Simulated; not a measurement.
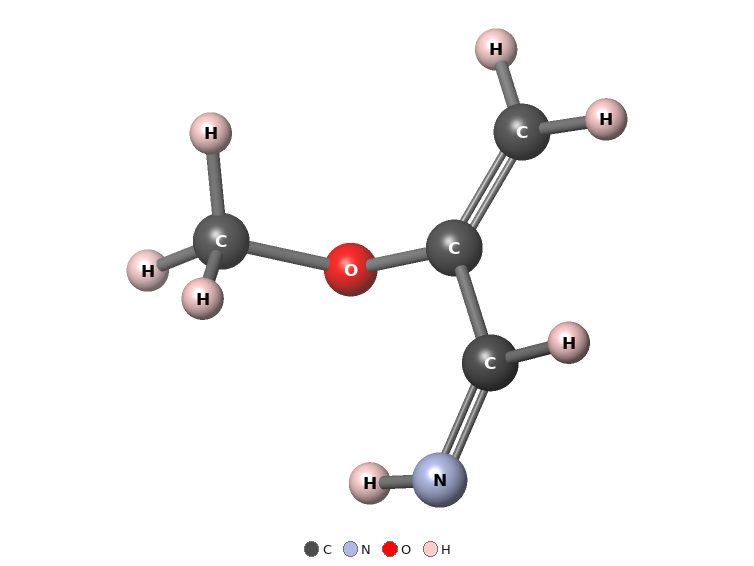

A ball-and-stick model of a molecule. Double and triple bonds are drawn as two and three sticks.

The geometry was computed by an optimisation with PBE0-D4/def2-TZVP.

What does the picture show?

The molecule is C4H7NO. As SMILES it reads `[H]/N=C\C(=C)OC`. It has no ring. Among its groups: ether, alkene, imine. The point group is C1. Coordination: 3 C trigonal planar; 1 N bent; 1 O bent; 1 C tetrahedral.

The parts below concern this one geometry. Atoms keep their numbers from picture to picture.

### Geometry

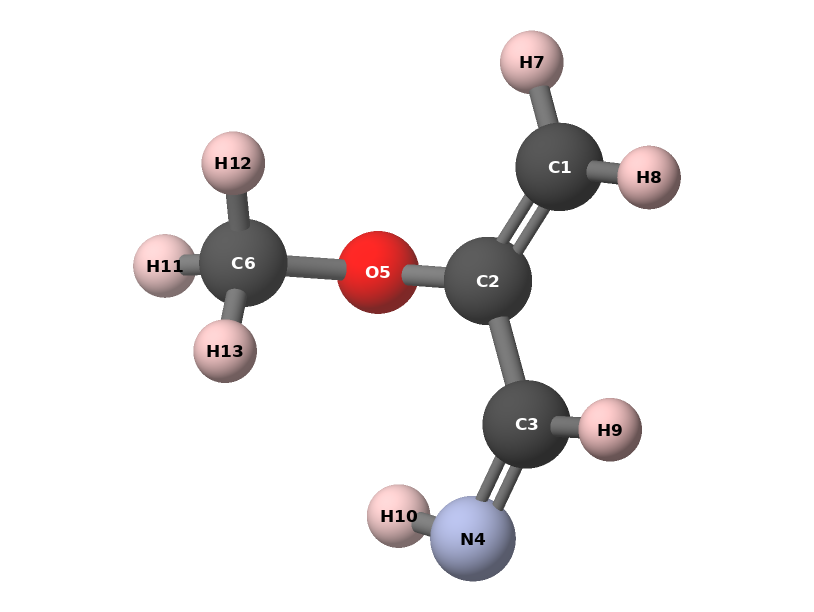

The atoms are numbered.

List the bonds and their lengths.

| bond | length (Å) | order |
| --- | --- | --- |
| C1–C2 | 1.330 | double |
| C1–H7 | 1.083 | single |
| C1–H8 | 1.083 | single |
| C2–C3 | 1.472 | single |
| C2–O5 | 1.366 | single |
| C3–N4 | 1.265 | double |
| C3–H9 | 1.093 | single |
| N4–H10 | 1.023 | single |
| O5–C6 | 1.419 | single |
| C6–H11 | 1.089 | single |
| C6–H12 | 1.095 | single |
| C6–H13 | 1.095 | single |

### Dipole moment

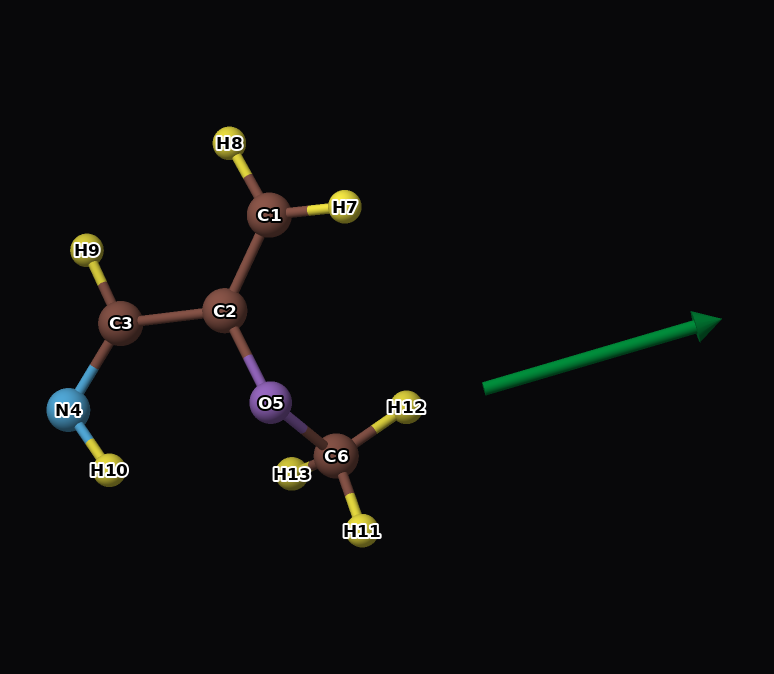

The arrow beside the molecule shows the direction of the dipole moment, from the negative to the positive end (its length means nothing). Level of theory: RKS PBE0-D4/def2-TZVP.

> Estimate the dipole moment.

2.79 D; it points from the side of N4 to the side of H7, H12 (the outermost atoms at the two ends).

### Vibrations

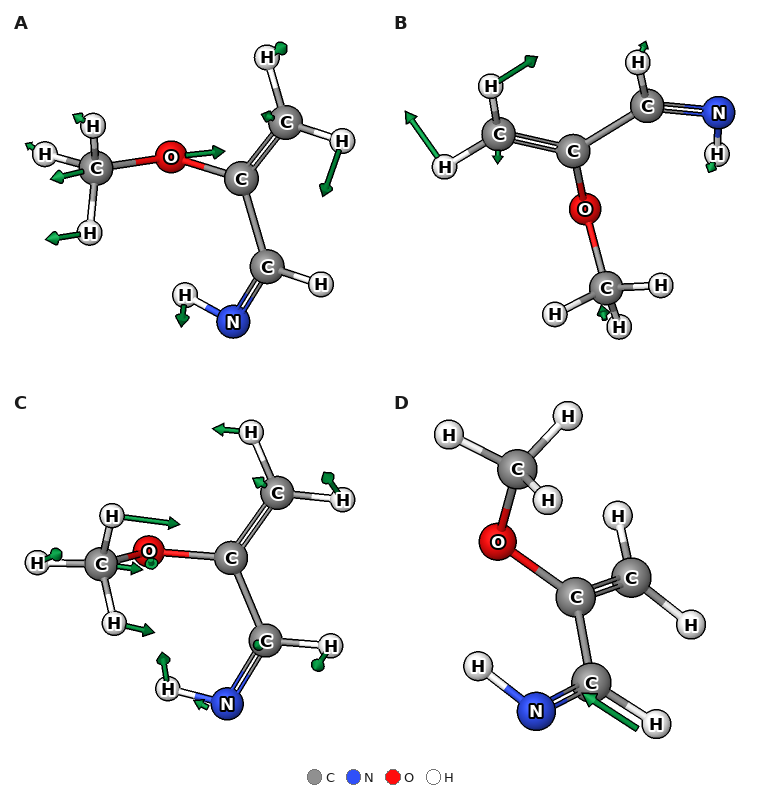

4 normal modes of one molecule or complex, as arrows. Harmonic vibrations computed with RKS PBE0-D4/def2-TZVP at a stationary point of the same level.

> Match the panels to the wavenumbers 245 cm⁻¹, 943 cm⁻¹, 1112 cm⁻¹, 3107 cm⁻¹.

A: 1112 cm⁻¹
B: 943 cm⁻¹, C–C–H bending
C: 245 cm⁻¹
D: 3107 cm⁻¹, C–H stretching

### Charges

The questions are on Mulliken charges. Properties computed with RKS B3LYP-D4/def2-TZVPP.

> Which atom carries the highest charge (most positive or least negative)?

C2 (0.20 e).

> And the lowest?

O5 (−0.33 e).

Give the Mulliken charges atom by atom.

| atom | value (e) |
| --- | --- |
| C1 | −0.23 |
| C2 | 0.20 |
| C3 | −0.06 |
| N4 | −0.23 |
| O5 | −0.33 |
| C6 | −0.13 |
| H7 | 0.12 |
| H8 | 0.11 |
| H9 | 0.10 |
| H10 | 0.15 |
| H11 | 0.12 |
| H12 | 0.11 |
| H13 | 0.10 |

Mulliken values depend strongly on the basis set and can even reverse the polarity of a bond.

Wall-clock times with 13 atoms in the input: B3LYP-D4/def2-TZVPP single point, 6 s; PBE0-D4/def2-TZVP relaxation, 50 s; PBE0-D4/def2-TZVP vibrational analysis, 3.8 min. They ran on 4 threads of Arm Neoverse V1. Each time covers all that its run computed. The hosts were shared with other jobs. The program was a development build.
